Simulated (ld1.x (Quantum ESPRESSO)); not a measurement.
**Pseudopotential generation for Pb: ultrasoft, LDA (PZ)**

Task: generate the file, and judge it by its errors in other configurations, its logarithmic derivatives, its ghosts and its cutoff.

The numbers are computed with ld1.x (Quantum ESPRESSO) 7.5 (LDA (PZ), scalar-relativistic, spin-unpolarised reference atom).

### 1 Starting point

Typed settings, in words:

```
element                 : lead (Pb, Z = 82)
type                    : ultrasoft
frozen core             : [Kr] 4d10 4f14 5s2
valence charge          : 20
reference configuration : 5p6 5d10 6s2 6p2
partial waves           : 6s (bound): rcut 1.55, rcutus 1.85 bohr; 6s channel at 3.1 Ry: rcut 1.55, rcutus 1.85 bohr; 5p (bound): rcut 1.30, rcutus 1.55 bohr; 6p (bound): rcut 1.30, rcutus 1.55 bohr; 5d (bound): rcut 0.95, rcutus 1.25 bohr; 5d channel at 0.25 Ry: rcut 0.95, rcutus 1.25 bohr
local potential         : all-electron potential smoothed inside 1.10 bohr (lloc = -1)
core correction         : Bessel-smoothed model core inside 1.00 bohr
augmentation charge     : built from norm-conserving waves at rcut, not smoothed further
```

The nodes and maxima of the atom's own shells, from an earlier all-electron run, set the scale for the radii.

All-electron outer shells of the reference configuration (LDA (PZ), scalar-relativistic, ld1.x):

| shell | level (eV) | outermost node (bohr) | outermost maximum (bohr) |
| --- | --- | --- | --- |
| 5s | -144.42 | 0.45 | 0.78 |
| 4f | -133.26 | – | 0.35 |
| 5p | -85.96 | 0.49 | 0.88 |
| 5d | -21.29 | 0.52 | 1.07 |
| 6s | -12.32 | 1.01 | 1.95 |
| 6p | -3.71 | 1.18 | 2.63 |

### 2 Generation

The input, Pb.in:

```
 &input
   title='Pb', zed=82., rel=1, dft='PZ', iswitch=3,
   config='[Xe] 4f14 5d10 6s2 6p2',
   nld=3, rlderiv=2.00, eminld=-8.0, emaxld=5.0, deld=0.04
 /
 &inputp
   pseudotype=3, tm=.true., lloc=-1, rcloc=1.10,
   nlcc=.true., new_core_ps=.true., rcore=1.00,
   file_pseudopw='Pb.UPF', file_wfcaegen='ae.wfc', file_wfcncgen='nc.wfc', file_beta='beta', file_chi='chi', file_wfcusgen='us.wfc'
 /
6
6S  1  0   2.00   0.00  1.55  1.85  0.0
6S  1  0   0.00   3.10  1.55  1.85  0.0
5P  2  1   6.00   0.00  1.30  1.55  0.0
6P  3  1   2.00   0.00  1.30  1.55  0.0
5D  3  2  10.00   0.00  0.95  1.25  0.0
5D  3  2   0.00   0.25  0.95  1.25  0.0
 &test
   configts(1)='5p6 5d10 6s2 6p2'
 /
```

Command:

```sh
$ ld1.x < Pb.in > Pb.out
```

What the program wrote to Pb.out (without the banner and most projector matrices):

```text
     Program LD1 v.7.5
     --------------------------- All-electron run ----------------------------

     Pb
     scalar relativistic calculation

     atomic number is 82.00
     dft =PZ   lsd =0 sic =0 latt =0  beta=0.20 tr2=1.0E-14
     Exchange-correlation= PZ
                           (   1   1   0   0   0   0   0)
     mesh =1281 r(mesh) =  98.81810 a.u. xmin = -7.00 dx = 0.01250
     1 Ry =  13.60569312 eV, c = 137.03599908

     n l     nl                  e(Ry)          e(Ha)          e(eV)
     1 0     1S 1( 2.00)     -6472.9756     -3236.4878    -88069.3200
     2 0     2S 1( 2.00)     -1157.8566      -578.9283    -15753.4421
     2 1     2P 1( 6.00)      -993.4006      -496.7003    -13515.9043
     3 0     3S 1( 2.00)      -277.9193      -138.9597     -3781.2852
     3 1     3P 1( 6.00)      -230.7801      -115.3901     -3139.9233
     4 0     4S 1( 2.00)       -62.8655       -31.4328      -855.3293
     4 1     4P 1( 6.00)       -47.4160       -23.7080      -645.1274
     3 2     3D 1(10.00)      -182.6636       -91.3318     -2485.2643
     5 0     5S 1( 2.00)       -10.6149        -5.3074      -144.4228
     5 1     5P 1( 6.00)        -6.3177        -3.1589       -85.9569
     4 2     4D 1(10.00)       -29.5427       -14.7713      -401.9482
     4 3     4F 1(14.00)        -9.7944        -4.8972      -133.2591
     5 2     5D 1(10.00)        -1.5646        -0.7823       -21.2870
     6 0     6S 1( 2.00)        -0.9058        -0.4529       -12.3238
     6 1     6P 1( 2.00)        -0.2727        -0.1363        -3.7103

     final scf error:  6.7E-15 reached in  29 iterations

     Etot =  -41741.400205 Ry,  -20870.700103 Ha, -567920.681719 eV

     Ekin =   47183.676117 Ry,   23591.838058 Ha,  641966.617658 eV
     Encl = -104252.812133 Ry,  -52126.406066 Ha,-1418431.769088 eV
     Eh   =   16078.193904 Ry,    8039.096952 Ha,  218754.972225 eV
     Exc  =    -750.458093 Ry,    -375.229046 Ha,  -10210.502514 eV

     normalization and overlap integrals

     s(1S/1S) =  1.000000  <r> =   0.0161  <r2> =    0.0004  r(max) =   0.0099
     s(2S/2S) =  1.000000  <r> =   0.0676  <r2> =    0.0054  r(max) =   0.0575
     s(2P/2P) =  1.000000  <r> =   0.0615  <r2> =    0.0046  r(max) =   0.0476
     s(3S/3S) =  1.000000  <r> =   0.1746  <r2> =    0.0349  r(max) =   0.1622
     s(3P/3P) =  1.000000  <r> =   0.1766  <r2> =    0.0362  r(max) =   0.1622
     s(4S/4S) =  1.000000  <r> =   0.3845  <r2> =    0.1668  r(max) =   0.3609
     s(4P/4P) =  1.000000  <r> =   0.4103  <r2> =    0.1912  r(max) =   0.3842
     s(3D/3D) =  1.000000  <r> =   0.1600  <r2> =    0.0299  r(max) =   0.1311
     s(5S/5S) =  1.000000  <r> =   0.8524  <r2> =    0.8144  r(max) =   0.7833
     s(5P/5P) =  1.000000  <r> =   0.9763  <r2> =    1.0758  r(max) =   0.8766
     s(4D/4D) =  1.000000  <r> =   0.4312  <r2> =    0.2146  r(max) =   0.3890
     s(4F/4F) =  1.000000  <r> =   0.4539  <r2> =    0.2468  r(max) =   0.3476
     s(5D/5D) =  1.000000  <r> =   1.3067  <r2> =    1.9925  r(max) =   1.0707
     s(6S/6S) =  1.000000  <r> =   2.3044  <r2> =    6.0362  r(max) =   1.9509
     s(6P/6P) =  1.000000  <r> =   3.3422  <r2> =   13.0358  r(max) =   2.6334

     ------------------------ End of All-electron run ------------------------

     --------------------- Generating US pseudopotential ---------------------

      Generating local potential from pseudized AE potential:
      Matching radius rcloc =   1.1000

      Local pseudo, rcloc= 1.098 Estimated cut-off energy=    20.84 Ry

      Computing core charge for nlcc:

       r > 1.01 : true rho core
      Core charge pseudized with two Bessel functions
      Integrated core pseudo-charge :  11.32

      Wfc   6S  rcut= 1.558  Using Troullier-Martins method
      Wfc-us  6S rcutus= 1.856  Estimated cut-off energy=    12.56 Ry

      Wfc   6S  rcut= 1.558  Using Troullier-Martins method
      Wfc-us  6S rcutus= 1.856  Estimated cut-off energy=    18.82 Ry

      Wfc   5P  rcut= 1.308  Using Troullier-Martins method
      Wfc-us  5P rcutus= 1.558  Estimated cut-off energy=    35.69 Ry

      Wfc   6P  rcut= 1.308  Using Troullier-Martins method
      Wfc-us  6P rcutus= 1.558  Estimated cut-off energy=    65.89 Ry

      Wfc   5D  rcut= 0.945  Using Troullier-Martins method
      Wfc-us  5D rcutus= 1.244  Estimated cut-off energy=    73.34 Ry

      Wfc   5D  rcut= 0.945  Using Troullier-Martins method
      Wfc-us  5D rcutus= 1.244  Estimated cut-off energy=    77.75 Ry

     ------------------- End of pseudopotential generation -------------------

     [... the all-electron block is printed once more ...]


     Computing logarithmic derivative in   1.98784
     Computing logarithmic derivative in   1.98784
     Computing the partial wave expansion
     R is outside the sphere for l=    0 j= 0.00
     R is outside the sphere for l=    0 j= 0.00
     R is outside the sphere for l=    1 j= 0.00
     R is outside the sphere for l=    1 j= 0.00
     R is outside the sphere for l=    2 j= 0.00
     R is outside the sphere for l=    2 j= 0.00

     ---------------------- Testing the pseudopotential ----------------------

     Pb
     scalar relativistic calculation

     atomic number is 82.00   valence charge is 20.00
     dft =PZ   lsd =0 sic =0 latt =0  beta=0.20 tr2=1.0E-14
     mesh =1281 r(mesh) =  98.81810 xmin = -7.00 dx = 0.01250

     n l     nl             e AE (Ry)        e PS (Ry)    De AE-PS (Ry)
     2 1     5P   1( 6.00)       -6.31772       -6.44519        0.12747  !
     3 2     5D   1(10.00)       -1.56456       -1.67790        0.11334  !
     1 0     6S   1( 2.00)       -0.90579       -0.98931        0.08352  !
     3 1     6P   1( 2.00)       -0.27270       -0.24007       -0.03263  !

     eps = 9.9E-15  iter = 23

     Etot =  -41741.400205 Ry,  -20870.700103 Ha, -567920.681719 eV
     Etotps =  -330.560788 Ry,    -165.280394 Ha,   -4497.508635 eV

     Ekin =     117.520475 Ry,      58.760238 Ha,    1598.947521 eV
     Encl =    -676.105831 Ry,    -338.052915 Ha,   -9198.888451 eV
     Ehrt =     250.730022 Ry,     125.365011 Ha,    3411.355734 eV
     Ecxc =     -61.149992 Ry,     -30.574996 Ha,    -831.988021 eV
     (Ecc =     -27.795401 Ry,     -13.897700 Ha,    -378.175694 eV)
     Epseu=      38.444538 Ry,      19.222269 Ha,     523.064583 eV

     ---------------------- End of pseudopotential test ----------------------
```

Run time: 3.8 s. Hardware: 1 thread, shared host. (Generation and the later configuration tests together.)

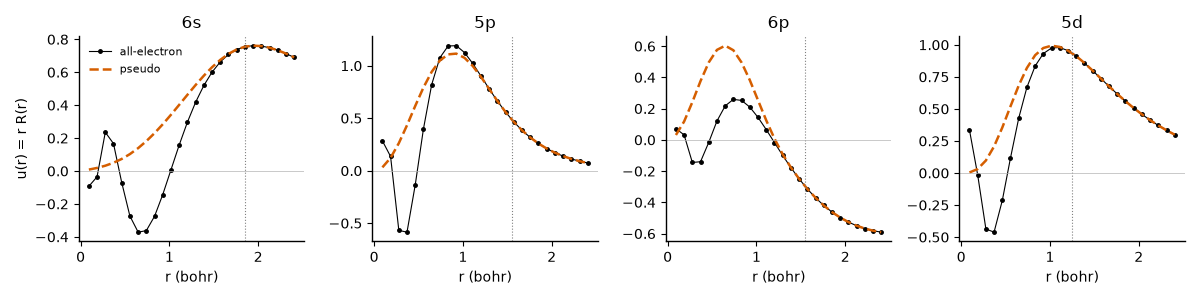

All-electron and pseudo partial waves (6s, 5p, 6p, 5d), with the matching radii dotted. The curves join 26 sampled radii, too few to resolve the innermost nodes.

(Continued in part 2 of 2.)
